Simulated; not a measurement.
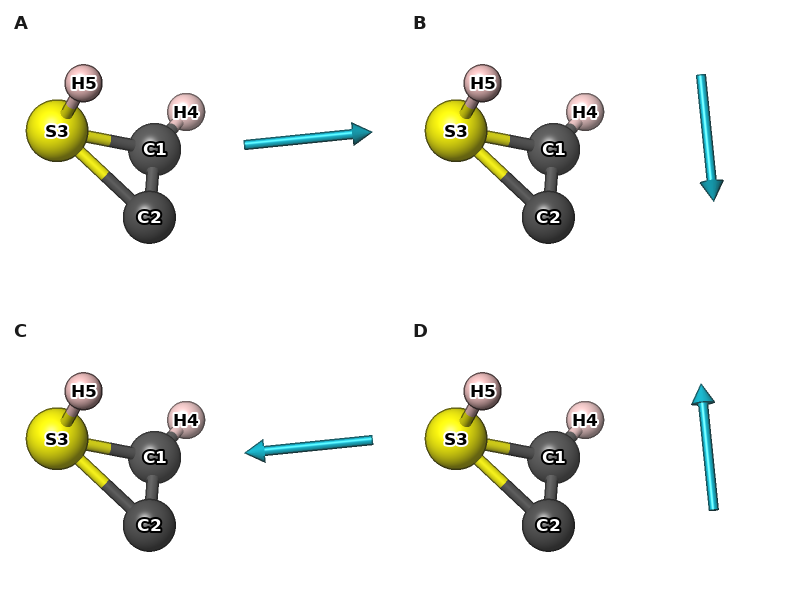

The same molecule four times, each with an arrow. The geometry was computed by an optimisation with PBE0-D4/def2-TZVP. No frequency run is at hand to confirm it as a minimum. Properties computed with RKS PBE0-D4/def2-TZVP.

Which arrow points along the dipole moment, from the negative to the positive end?

Answer. D. The dipole moment is 3.06 D; it points from the side of C2 to the side of H4, H5 (the outermost atoms at the two ends).

Time and hardware: the PBE0-D4/def2-TZVP run behind this (5 atoms in its input) needed 12 s of wall time on 2 threads of Arm Neoverse V2. The host was shared, so the time is rough. The program was a development build.
